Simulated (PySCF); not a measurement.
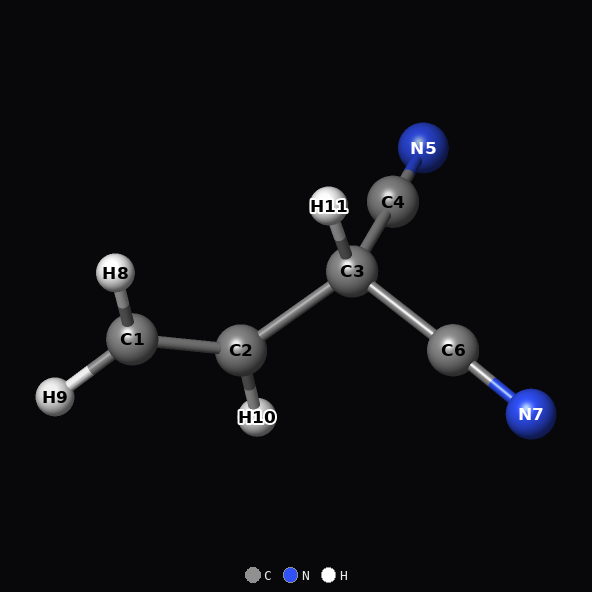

The computed structure is the end point of a GFN2-xTB optimisation. No frequency run is at hand to confirm it as a minimum. Method: delta-SCF UKS SCAN, pcX-2 on the ionised atom, pcseg-1 elsewhere, spin-free X2C (PySCF 2.14.0).

Give the core-electron binding energies (to vacuum) of C1 1s, C2 1s, C3 1s, C4 1s, N5 1s.

```
atom  level  binding energy (eV)
  C1     1s                291.5
  C2     1s                291.9
  C3     1s                294.1
  C4     1s                292.9
  N5     1s                405.8
```

The PySCF run behind this (11 atoms in its input) took 45 s of wall time on one thread (processor not recorded).
